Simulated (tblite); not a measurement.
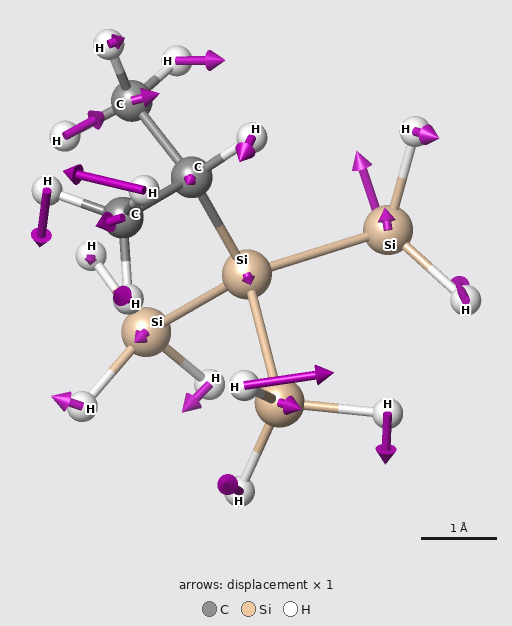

A relaxation of C3H16Si4. The starting structure is drawn; purple arrows show the displacements, at their true length. The two geometries are superimposed by the best rigid fit.

The picture is a ball-and-stick view, seen from a free direction.

All numbers below come from GFN2-xTB geometry optimisation, gas phase (tblite). 

Atoms of which element are displaced furthest, and by how much?

Answer. Hydrogen: up to 1.30 Å, against 0.49 Å for carbon.

What happened in the run?

Answer. An H atom moves most after the best rigid fit: 1.30 Å. By element the largest moves are H 1.30 Å, C 0.49 Å, Si 0.36 Å. Near-neighbour distances that change, for instance: Si–Si 2.216 → 2.343 Å, Si–Si 2.246 → 2.344 Å, C–Si 1.844 → 1.941 Å, C–H 1.118 → 1.090 Å. Among the angles between lasting bonds that change: H–Si–H 114.1° → 105.7°, C–Si–Si 113.8° → 106.5°, H–Si–H 112.7° → 105.5°. Among other motions, groups turn about C–C by about 50°, Si–Si by about 40°, Si–Si by about 35°. After 189 geometry steps the energy has fallen by 1.009 eV.

Time and hardware: the GFN2-xTB geometry optimisation behind this (23 atoms in its input) took 2 s on one thread of Arm Neoverse V2, with a peak memory of 0.18 GiB. The host was shared, so the time is rough.
